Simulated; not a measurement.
# C$_{2}$H$_{5}$Cl$_{2}$Ga: single-point calculation

- system: C$_{2}$H$_{5}$Cl$_{2}$Ga
- method: UKS PBE/LANL2DZ

The geometry comes from this level: PBE0-D4/def2-TZVP.

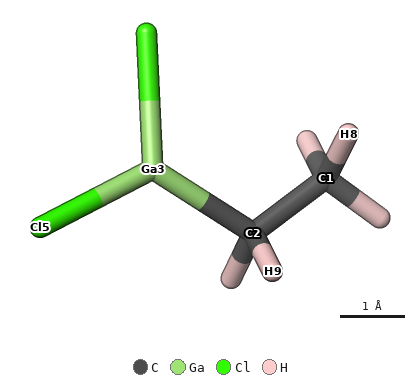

Fig. 1: The structure as given in the input (stick view, seen at a tilt; atoms are numbered from 1 in the order of the input). Sticks mark near contacts. Bond lengths as drawn: Cl–Ga 2.14 Å, C–C 1.52 Å, C–Ga 1.96 Å and C–H 1.09 Å.

### Input file
```yaml
crystal:
  periodic: [false, false, false]
  atoms:
    - {symbol: C, position_ang: [0.183495, -1.173576, 0.685324]}
    - {symbol: C, position_ang: [0.543264, 0.272243, 0.374176]}
    - {symbol: Ga, position_ang: [-0.568168, 1.103948, -1.004254]}
    - {symbol: Cl, position_ang: [-2.157024, 0.057562, -1.987891]}
    - {symbol: Cl, position_ang: [-0.314184, 3.123019, -1.665990]}
    - {symbol: H, position_ang: [-0.844862, -1.268560, 1.039924]}
    - {symbol: H, position_ang: [0.838933, -1.578991, 1.460981]}
    - {symbol: H, position_ang: [0.278460, -1.813640, -0.194199]}
    - {symbol: H, position_ang: [1.578491, 0.367929, 0.032127]}
    - {symbol: H, position_ang: [0.461585, 0.910076, 1.259802]}
basis:
  gaussian: {orbitals: LANL2DZ}
magnetization: {spin_polarized: true, initial_magnetization: 0}
hamiltonian: {xc: {name: PBE}}
accuracy: high
scf: {lower_state_search: full}
```

Command:
```bash
dft run in.yaml --threads 4 --pin off --events-out ev --progress --plain --max-ram 10444MiB
```

### The program's output
```
Error: [file] can't be read: No such file or directory (os error 2)
```

### What the run reported

| quantity | value |
| --- | --- |
| outcome | refused by the program |
| hardware | 4 threads of Arm Neoverse V1, 23 GiB of memory available, shared host |

### What went wrong

The input was spoiled on purpose: basis. The program refused the input: “[file] can't be read: No such file or directory (os error 2)”

Time and hardware: the run behind this (10 atoms in its input) lasted 0.05 s of wall time on 4 threads of Arm Neoverse V1. The machine was shared, and the program was a development build.
